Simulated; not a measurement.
# Si2NH8F: molecular dynamics (part 1 of 5)

Si2NH8F, computed with UKS PBE0-D4/6-31G.

It belongs to a series of runs on one base structure; here: dynamics from the start. Figures and captions count atoms from 1; the log counts them from 0 in places.

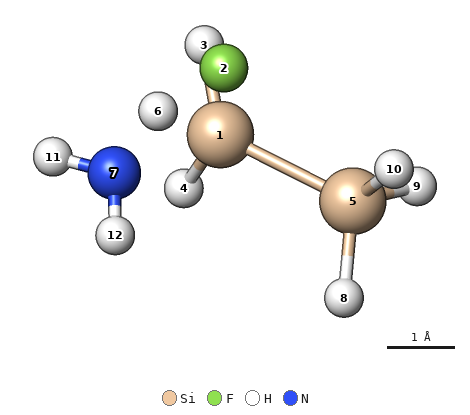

**Figure 1.** The input geometry (ball-and-stick view, seen at a tilt; atoms are numbered from 1 in the order of the input). Bond lengths as drawn: H–N 1.01 Å, H–Si 1.46 to 1.50 Å and Si–Si 2.30 Å.

**Input**
```yaml
crystal:
  periodic: [false, false, false]
  atoms:
    - { symbol: Si, position_ang: [-0.6148, -0.358, -0.4741] }
    - { symbol: F, position_ang: [1.2551, -0.3639, -1.1981] }
    - { symbol: H, position_ang: [-0.8457, -1.0917, -1.7127] }
    - { symbol: H, position_ang: [-2.0013, 0.1263, -0.1873] }
    - { symbol: Si, position_ang: [0.2155, -1.118, 1.5348] }
    - { symbol: H, position_ang: [1.072, 0.8264, -1.2632] }
    - { symbol: "N", position_ang: [0.0411, 1.6071, -0.9328] }
    - { symbol: H, position_ang: [-0.0025, -0.157, 2.6257] }
    - { symbol: H, position_ang: [-0.5019, -2.3421, 1.9067] }
    - { symbol: H, position_ang: [1.6442, -1.4358, 1.5535] }
    - { symbol: H, position_ang: [-0.4359, 2.0661, -1.6901] }
    - { symbol: H, position_ang: [0.1742, 2.2406, -0.1626] }
magnetization:
  spin_polarized: true
basis:
  gaussian: { orbitals: "6-31G" }
hamiltonian:
  xc: pbe0
  dispersion: d4
md:
  timestep: 0.5
  n_steps: 150
  ensemble: nve
  temperature: 100.0
  initial_velocities: maxwell_boltzmann
  seed: 306898
```

Machine: 1 thread of Arm Neoverse N1, 98 GiB of memory available, shared host.

Run as:
```bash
dft run input.yaml --threads 1 --pin off --max-ram 2048MiB --backend cpu --events-out ev --progress --plain --runs-dir out
```

**Output**
```
Engine: dft, aarch64-unknown-linux-gnu
Functional definition: PBE0
  parameter a = 0.25
  parameter kappa = 0.804
  parameter beta = 0.06672455060314922
  exchange = (1 - a)*pbe_x(kappa = kappa, mu = beta*pi^2/3) + a*exact_x
  correlation = pbe_c(beta = beta)
802 factors; integrals over basis functions are off by at most 2.2e-4 eV
mean field evaluation 1: about -20073.0293 eV, gradient 3.4e1 eV
mean field evaluation 2: about -20068.8531 eV, gradient 4.5e1 eV
mean field evaluation 4: about -20077.1957 eV, gradient 2.6e0 eV
mean field evaluation 8: about -20077.2158 eV, gradient 4.7e-2 eV
mean field -20077.21577935 eV, -737.8240710656 hartree, gradient 1.0e-5 eV, S^2 0.000000; 0 other end points of the search recorded, 0 dependent functions left out
the calculation of the forces begins
reference -20077.21580783 eV, -737.8240721121 hartree; 26, 26 occupied and 34, 34 virtual orbitals, 802 factors
md step     0: t =     0.00 fs  T =   100.0 K  F+E_penalty+E_count = -20077.41379157 eV  E_kin = 0.129260 eV  conserved = -20077.28453157 eV  (26 SCF iters)
these checks for a lower state are left out or cut short: starts, cluster_reference, orbital_swaps, neighbouring_geometries, increment
802 factors; integrals over basis functions are off by at most 2.2e-4 eV
mean field evaluation 16: about -20077.2274 eV, gradient 4.0e-1 eV
mean field -20077.22645720 eV, -737.8244634692 hartree, gradient 3.8e-5 eV, S^2 0.000000; 0 other end points of the search recorded, 0 dependent functions left out
the calculation of the forces begins
reference -20077.22648565 eV, -737.8244645146 hartree; 26, 26 occupied and 34, 34 virtual orbitals, 802 factors
md step     1: t =     0.50 fs  T =   108.3 K  F+E_penalty+E_count = -20077.42451110 eV  E_kin = 0.140032 eV  conserved = -20077.28447896 eV  (25 SCF iters)
[... from here on the SCF iterations and repeated set-up lines of each step are left out, up to the last step ...]
md step     2: t =     1.00 fs  T =   127.0 K  F+E_penalty+E_count = -20077.44861674 eV  E_kin = 0.164118 eV  conserved = -20077.28449847 eV  (25 SCF iters)
md step     3: t =     1.50 fs  T =   155.6 K  F+E_penalty+E_count = -20077.48577318 eV  E_kin = 0.201160 eV  conserved = -20077.28461268 eV  (25 SCF iters)
md step     4: t =     2.00 fs  T =   192.9 K  F+E_penalty+E_count = -20077.53417978 eV  E_kin = 0.249365 eV  conserved = -20077.28481522 eV  (24 SCF iters)
md step     5: t =     2.50 fs  T =   236.4 K  F+E_penalty+E_count = -20077.59070387 eV  E_kin = 0.305623 eV  conserved = -20077.28508126 eV  (25 SCF iters)
md step     6: t =     3.00 fs  T =   283.1 K  F+E_penalty+E_count = -20077.65131282 eV  E_kin = 0.365911 eV  conserved = -20077.28540145 eV  (25 SCF iters)
md step     7: t =     3.50 fs  T =   329.2 K  F+E_penalty+E_count = -20077.71132094 eV  E_kin = 0.425503 eV  conserved = -20077.28581753 eV  (25 SCF iters)
md step     8: t =     4.00 fs  T =   370.2 K  F+E_penalty+E_count = -20077.76495761 eV  E_kin = 0.478532 eV  conserved = -20077.28642552 eV  (25 SCF iters)
md step     9: t =     4.50 fs  T =   399.9 K  F+E_penalty+E_count = -20077.80425984 eV  E_kin = 0.516952 eV  conserved = -20077.28730772 eV  (25 SCF iters)
md step    10: t =     5.00 fs  T =   410.1 K  F+E_penalty+E_count = -20077.81838131 eV  E_kin = 0.530038 eV  conserved = -20077.28834340 eV  (25 SCF iters, 3 dispersion substeps)
md step    11: t =     5.50 fs  T =   392.3 K  F+E_penalty+E_count = -20077.79604849 eV  E_kin = 0.507106 eV  conserved = -20077.28894290 eV  (25 SCF iters, 3 dispersion substeps)
md step    12: t =     6.00 fs  T =   345.4 K  F+E_penalty+E_count = -20077.73453529 eV  E_kin = 0.446465 eV  conserved = -20077.28807033 eV  (25 SCF iters, 3 dispersion substeps)
md step    13: t =     6.50 fs  T =   284.9 K  F+E_penalty+E_count = -20077.65356801 eV  E_kin = 0.368322 eV  conserved = -20077.28524555 eV  (24 SCF iters, 3 dispersion substeps)
md step    14: t =     7.00 fs  T =   245.2 K  F+E_penalty+E_count = -20077.59908008 eV  E_kin = 0.316909 eV  conserved = -20077.28217140 eV  (25 SCF iters, 3 dispersion substeps)
md step    15: t =     7.50 fs  T =   258.9 K  F+E_penalty+E_count = -20077.61662211 eV  E_kin = 0.334643 eV  conserved = -20077.28197877 eV  (25 SCF iters, 3 dispersion substeps)
md step    16: t =     8.00 fs  T =   327.4 K  F+E_penalty+E_count = -20077.70839199 eV  E_kin = 0.423151 eV  conserved = -20077.28524136 eV  (25 SCF iters, 3 dispersion substeps)
md step    17: t =     8.50 fs  T =   415.7 K  F+E_penalty+E_count = -20077.82625429 eV  E_kin = 0.537283 eV  conserved = -20077.28897109 eV  (25 SCF iters, 3 dispersion substeps)
md step    18: t =     9.00 fs  T =   481.5 K  F+E_penalty+E_count = -20077.91290236 eV  E_kin = 0.622360 eV  conserved = -20077.29054212 eV  (25 SCF iters, 3 dispersion substeps)
md step    19: t =     9.50 fs  T =   503.2 K  F+E_penalty+E_count = -20077.94032417 eV  E_kin = 0.650399 eV  conserved = -20077.28992537 eV  (25 SCF iters, 3 dispersion substeps)
md step    20: t =    10.00 fs  T =   483.3 K  F+E_penalty+E_count = -20077.91311506 eV  E_kin = 0.624729 eV  conserved = -20077.28838564 eV  (26 SCF iters, 3 dispersion substeps)
md step    21: t =    10.50 fs  T =   436.8 K  F+E_penalty+E_count = -20077.85153892 eV  E_kin = 0.564615 eV  conserved = -20077.28692351 eV  (25 SCF iters, 3 dispersion substeps)
md step    22: t =    11.00 fs  T =   379.6 K  F+E_penalty+E_count = -20077.77652618 eV  E_kin = 0.490646 eV  conserved = -20077.28587975 eV  (25 SCF iters, 3 dispersion substeps)
md step    23: t =    11.50 fs  T =   323.8 K  F+E_penalty+E_count = -20077.70378091 eV  E_kin = 0.418602 eV  conserved = -20077.28517940 eV  (25 SCF iters, 3 dispersion substeps)
md step    24: t =    12.00 fs  T =   278.2 K  F+E_penalty+E_count = -20077.64422467 eV  E_kin = 0.359576 eV  conserved = -20077.28464881 eV  (25 SCF iters, 3 dispersion substeps)
md step    25: t =    12.50 fs  T =   249.1 K  F+E_penalty+E_count = -20077.60623913 eV  E_kin = 0.322043 eV  conserved = -20077.28419647 eV  (25 SCF iters, 3 dispersion substeps)
md step    26: t =    13.00 fs  T =   242.2 K  F+E_penalty+E_count = -20077.59690964 eV  E_kin = 0.313055 eV  conserved = -20077.28385498 eV  (25 SCF iters, 3 dispersion substeps)
md step    27: t =    13.50 fs  T =   261.3 K  F+E_penalty+E_count = -20077.62148446 eV  E_kin = 0.337729 eV  conserved = -20077.28375590 eV  (26 SCF iters, 3 dispersion substeps)
md step    28: t =    14.00 fs  T =   307.3 K  F+E_penalty+E_count = -20077.68135329 eV  E_kin = 0.397257 eV  conserved = -20077.28409641 eV  (26 SCF iters, 3 dispersion substeps)
md step    29: t =    14.50 fs  T =   376.0 K  F+E_penalty+E_count = -20077.77110890 eV  E_kin = 0.486002 eV  conserved = -20077.28510664 eV  (25 SCF iters, 3 dispersion substeps)
md step    30: t =    15.00 fs  T =   455.2 K  F+E_penalty+E_count = -20077.87534311 eV  E_kin = 0.588367 eV  conserved = -20077.28697582 eV  (25 SCF iters, 3 dispersion substeps)
md step    31: t =    15.50 fs  T =   523.7 K  F+E_penalty+E_count = -20077.96656645 eV  E_kin = 0.676940 eV  conserved = -20077.28962640 eV  (25 SCF iters, 3 dispersion substeps)
md step    32: t =    16.00 fs  T =   553.7 K  F+E_penalty+E_count = -20078.00790063 eV  E_kin = 0.715672 eV  conserved = -20077.29222858 eV  (25 SCF iters, 3 dispersion substeps)
md step    33: t =    16.50 fs  T =   521.9 K  F+E_penalty+E_count = -20077.96738766 eV  E_kin = 0.674621 eV  conserved = -20077.29276708 eV  (25 SCF iters, 3 dispersion substeps)
md step    34: t =    17.00 fs  T =   432.4 K  F+E_penalty+E_count = -20077.84801989 eV  E_kin = 0.558934 eV  conserved = -20077.28908552 eV  (25 SCF iters, 3 dispersion substeps)
md step    35: t =    17.50 fs  T =   333.9 K  F+E_penalty+E_count = -20077.71431926 eV  E_kin = 0.431649 eV  conserved = -20077.28267036 eV  (25 SCF iters, 3 dispersion substeps)
md step    36: t =    18.00 fs  T =   297.0 K  F+E_penalty+E_count = -20077.66387882 eV  E_kin = 0.383935 eV  conserved = -20077.27994426 eV  (25 SCF iters, 3 dispersion substeps)
md step    37: t =    18.50 fs  T =   350.1 K  F+E_penalty+E_count = -20077.73663187 eV  E_kin = 0.452550 eV  conserved = -20077.28408180 eV  (25 SCF iters, 3 dispersion substeps)
md step    38: t =    19.00 fs  T =   450.7 K  F+E_penalty+E_count = -20077.87248251 eV  E_kin = 0.582584 eV  conserved = -20077.28989860 eV  (25 SCF iters, 3 dispersion substeps)
md step    39: t =    19.50 fs  T =   532.7 K  F+E_penalty+E_count = -20077.98082345 eV  E_kin = 0.688616 eV  conserved = -20077.29220772 eV  (25 SCF iters, 3 dispersion substeps)
md step    40: t =    20.00 fs  T =   561.2 K  F+E_penalty+E_count = -20078.01664256 eV  E_kin = 0.725445 eV  conserved = -20077.29119803 eV  (24 SCF iters, 3 dispersion substeps)
md step    41: t =    20.50 fs  T =   538.5 K  F+E_penalty+E_count = -20077.98519790 eV  E_kin = 0.696050 eV  conserved = -20077.28914819 eV  (26 SCF iters, 3 dispersion substeps)
md step    42: t =    21.00 fs  T =   483.0 K  F+E_penalty+E_count = -20077.91176414 eV  E_kin = 0.624384 eV  conserved = -20077.28738006 eV  (24 SCF iters, 3 dispersion substeps)
md step    43: t =    21.50 fs  T =   413.7 K  F+E_penalty+E_count = -20077.82090858 eV  E_kin = 0.534807 eV  conserved = -20077.28610131 eV  (24 SCF iters, 3 dispersion substeps)
md step    44: t =    22.00 fs  T =   345.4 K  F+E_penalty+E_count = -20077.73155236 eV  E_kin = 0.446419 eV  conserved = -20077.28513350 eV  (25 SCF iters, 3 dispersion substeps)
md step    45: t =    22.50 fs  T =   289.5 K  F+E_penalty+E_count = -20077.65852079 eV  E_kin = 0.374165 eV  conserved = -20077.28435592 eV  (25 SCF iters, 3 dispersion substeps)
md step    46: t =    23.00 fs  T =   255.4 K  F+E_penalty+E_count = -20077.61388114 eV  E_kin = 0.330091 eV  conserved = -20077.28378984 eV  (25 SCF iters, 3 dispersion substeps)
md step    47: t =    23.50 fs  T =   249.8 K  F+E_penalty+E_count = -20077.60640410 eV  E_kin = 0.322853 eV  conserved = -20077.28355063 eV  (25 SCF iters, 3 dispersion substeps)
md step    48: t =    24.00 fs  T =   275.3 K  F+E_penalty+E_count = -20077.63969333 eV  E_kin = 0.355897 eV  conserved = -20077.28379609 eV  (25 SCF iters, 3 dispersion substeps)
md step    49: t =    24.50 fs  T =   328.8 K  F+E_penalty+E_count = -20077.70973172 eV  E_kin = 0.425027 eV  conserved = -20077.28470520 eV  (25 SCF iters, 3 dispersion substeps)
md step    50: t =    25.00 fs  T =   399.1 K  F+E_penalty+E_count = -20077.80234402 eV  E_kin = 0.515913 eV  conserved = -20077.28643119 eV  (25 SCF iters, 3 dispersion substeps)
md step    51: t =    25.50 fs  T =   466.2 K  F+E_penalty+E_count = -20077.89149513 eV  E_kin = 0.602553 eV  conserved = -20077.28894174 eV  (25 SCF iters, 3 dispersion substeps)
md step    52: t =    26.00 fs  T =   502.4 K  F+E_penalty+E_count = -20077.94104319 eV  E_kin = 0.649396 eV  conserved = -20077.29164762 eV  (25 SCF iters, 3 dispersion substeps)
md step    53: t =    26.50 fs  T =   481.5 K  F+E_penalty+E_count = -20077.91534828 eV  E_kin = 0.622385 eV  conserved = -20077.29296283 eV  (25 SCF iters, 3 dispersion substeps)
md step    54: t =    27.00 fs  T =   396.9 K  F+E_penalty+E_count = -20077.80376027 eV  E_kin = 0.513014 eV  conserved = -20077.29074659 eV  (25 SCF iters, 3 dispersion substeps)
md step    55: t =    27.50 fs  T =   281.7 K  F+E_penalty+E_count = -20077.64920275 eV  E_kin = 0.364174 eV  conserved = -20077.28502920 eV  (24 SCF iters, 3 dispersion substeps)
md step    56: t =    28.00 fs  T =   201.9 K  F+E_penalty+E_count = -20077.54144705 eV  E_kin = 0.260943 eV  conserved = -20077.28050394 eV  (25 SCF iters, 3 dispersion substeps)
md step    57: t =    28.50 fs  T =   205.9 K  F+E_penalty+E_count = -20077.54801734 eV  E_kin = 0.266192 eV  conserved = -20077.28182576 eV  (24 SCF iters, 3 dispersion substeps)
md step    58: t =    29.00 fs  T =   281.5 K  F+E_penalty+E_count = -20077.65071419 eV  E_kin = 0.363924 eV  conserved = -20077.28679007 eV  (24 SCF iters, 3 dispersion substeps)
md step    59: t =    29.50 fs  T =   374.6 K  F+E_penalty+E_count = -20077.77446961 eV  E_kin = 0.484145 eV  conserved = -20077.29032434 eV  (24 SCF iters, 3 dispersion substeps)
md step    60: t =    30.00 fs  T =   439.4 K  F+E_penalty+E_count = -20077.85896416 eV  E_kin = 0.567971 eV  conserved = -20077.29099291 eV  (24 SCF iters, 3 dispersion substeps)
md step    61: t =    30.50 fs  T =   460.3 K  F+E_penalty+E_count = -20077.88507949 eV  E_kin = 0.595029 eV  conserved = -20077.29005059 eV  (23 SCF iters, 3 dispersion substeps)
md step    62: t =    31.00 fs  T =   442.6 K  F+E_penalty+E_count = -20077.86077800 eV  E_kin = 0.572160 eV  conserved = -20077.28861819 eV  (24 SCF iters, 3 dispersion substeps)
md step    63: t =    31.50 fs  T =   400.3 K  F+E_penalty+E_count = -20077.80458248 eV  E_kin = 0.517466 eV  conserved = -20077.28711614 eV  (27 SCF iters, 3 dispersion substeps)
md step    64: t =    32.00 fs  T =   349.9 K  F+E_penalty+E_count = -20077.73802567 eV  E_kin = 0.452325 eV  conserved = -20077.28570070 eV  (25 SCF iters, 3 dispersion substeps)
md step    65: t =    32.50 fs  T =   307.8 K  F+E_penalty+E_count = -20077.68235101 eV  E_kin = 0.397833 eV  conserved = -20077.28451810 eV  (25 SCF iters, 3 dispersion substeps)
md step    66: t =    33.00 fs  T =   287.8 K  F+E_penalty+E_count = -20077.65573840 eV  E_kin = 0.372016 eV  conserved = -20077.28372262 eV  (25 SCF iters, 3 dispersion substeps)
md step    67: t =    33.50 fs  T =   299.4 K  F+E_penalty+E_count = -20077.67052487 eV  E_kin = 0.387063 eV  conserved = -20077.28346160 eV  (25 SCF iters, 3 dispersion substeps)
md step    68: t =    34.00 fs  T =   345.6 K  F+E_penalty+E_count = -20077.73063933 eV  E_kin = 0.446753 eV  conserved = -20077.28388590 eV  (25 SCF iters, 3 dispersion substeps)
md step    69: t =    34.50 fs  T =   420.9 K  F+E_penalty+E_count = -20077.82920235 eV  E_kin = 0.544051 eV  conserved = -20077.28515184 eV  (25 SCF iters, 3 dispersion substeps)
md step    70: t =    35.00 fs  T =   509.9 K  F+E_penalty+E_count = -20077.94640519 eV  E_kin = 0.659055 eV  conserved = -20077.28735061 eV  (25 SCF iters, 3 dispersion substeps)
md step    71: t =    35.50 fs  T =   587.0 K  F+E_penalty+E_count = -20078.04897963 eV  E_kin = 0.758721 eV  conserved = -20077.29025894 eV  (25 SCF iters, 3 dispersion substeps)
md step    72: t =    36.00 fs  T =   620.6 K  F+E_penalty+E_count = -20078.09509976 eV  E_kin = 0.802211 eV  conserved = -20077.29288915 eV  (25 SCF iters, 3 dispersion substeps)
md step    73: t =    36.50 fs  T =   586.1 K  F+E_penalty+E_count = -20078.05088486 eV  E_kin = 0.757643 eV  conserved = -20077.29324173 eV  (24 SCF iters, 3 dispersion substeps)
md step    74: t =    37.00 fs  T =   487.7 K  F+E_penalty+E_count = -20077.91991802 eV  E_kin = 0.630370 eV  conserved = -20077.28954791 eV  (24 SCF iters, 3 dispersion substeps)
md step    75: t =    37.50 fs  T =   372.4 K  F+E_penalty+E_count = -20077.76483259 eV  E_kin = 0.481338 eV  conserved = -20077.28349481 eV  (24 SCF iters, 3 dispersion substeps)
md step    76: t =    38.00 fs  T =   307.3 K  F+E_penalty+E_count = -20077.67783632 eV  E_kin = 0.397272 eV  conserved = -20077.28056405 eV  (25 SCF iters, 3 dispersion substeps)
md step    77: t =    38.50 fs  T =   324.8 K  F+E_penalty+E_count = -20077.70314297 eV  E_kin = 0.419869 eV  conserved = -20077.28327405 eV  (25 SCF iters, 3 dispersion substeps)
md step    78: t =    39.00 fs  T =   397.7 K  F+E_penalty+E_count = -20077.80197565 eV  E_kin = 0.514094 eV  conserved = -20077.28788124 eV  (25 SCF iters, 3 dispersion substeps)
md step    79: t =    39.50 fs  T =   473.4 K  F+E_penalty+E_count = -20077.90244128 eV  E_kin = 0.611891 eV  conserved = -20077.29055001 eV  (24 SCF iters, 3 dispersion substeps)
md step    80: t =    40.00 fs  T =   514.9 K  F+E_penalty+E_count = -20077.95646374 eV  E_kin = 0.665549 eV  conserved = -20077.29091461 eV  (24 SCF iters, 3 dispersion substeps)
md step    81: t =    40.50 fs  T =   511.2 K  F+E_penalty+E_count = -20077.95076027 eV  E_kin = 0.660760 eV  conserved = -20077.29000017 eV  (24 SCF iters, 3 dispersion substeps)
md step    82: t =    41.00 fs  T =   468.6 K  F+E_penalty+E_count = -20077.89422265 eV  E_kin = 0.605700 eV  conserved = -20077.28852283 eV  (24 SCF iters, 3 dispersion substeps)
md step    83: t =    41.50 fs  T =   402.2 K  F+E_penalty+E_count = -20077.80679922 eV  E_kin = 0.519943 eV  conserved = -20077.28685586 eV  (24 SCF iters, 3 dispersion substeps)
md step    84: t =    42.00 fs  T =   330.9 K  F+E_penalty+E_count = -20077.71294507 eV  E_kin = 0.427667 eV  conserved = -20077.28527836 eV  (25 SCF iters, 3 dispersion substeps)
md step    85: t =    42.50 fs  T =   272.8 K  F+E_penalty+E_count = -20077.63667681 eV  E_kin = 0.352642 eV  conserved = -20077.28403526 eV  (26 SCF iters, 3 dispersion substeps)
md step    86: t =    43.00 fs  T =   242.9 K  F+E_penalty+E_count = -20077.59728916 eV  E_kin = 0.313965 eV  conserved = -20077.28332389 eV  (24 SCF iters, 3 dispersion substeps)
md step    87: t =    43.50 fs  T =   249.6 K  F+E_penalty+E_count = -20077.60588650 eV  E_kin = 0.322579 eV  conserved = -20077.28330786 eV  (25 SCF iters, 3 dispersion substeps)
md step    88: t =    44.00 fs  T =   292.8 K  F+E_penalty+E_count = -20077.66262099 eV  E_kin = 0.378482 eV  conserved = -20077.28413868 eV  (25 SCF iters, 3 dispersion substeps)
md step    89: t =    44.50 fs  T =   362.5 K  F+E_penalty+E_count = -20077.75447895 eV  E_kin = 0.468564 eV  conserved = -20077.28591527 eV  (25 SCF iters, 3 dispersion substeps)
md step    90: t =    45.00 fs  T =   437.8 K  F+E_penalty+E_count = -20077.85438939 eV  E_kin = 0.565884 eV  conserved = -20077.28850542 eV  (25 SCF iters, 3 dispersion substeps)
md step    91: t =    45.50 fs  T =   490.0 K  F+E_penalty+E_count = -20077.92449213 eV  E_kin = 0.633311 eV  conserved = -20077.29118131 eV  (25 SCF iters, 3 dispersion substeps)
md step    92: t =    46.00 fs  T =   492.3 K  F+E_penalty+E_count = -20077.92865357 eV  E_kin = 0.636319 eV  conserved = -20077.29233469 eV  (25 SCF iters, 3 dispersion substeps)
md step    93: t =    46.50 fs  T =   438.3 K  F+E_penalty+E_count = -20077.85681329 eV  E_kin = 0.566594 eV  conserved = -20077.29021933 eV  (25 SCF iters, 3 dispersion substeps)
```

The PBE0-D4/6-31G dynamics run behind this (12 atoms in its input) took 19 min on one thread of Arm Neoverse N1. The machine was shared, so the time is rough. The program was a development build.
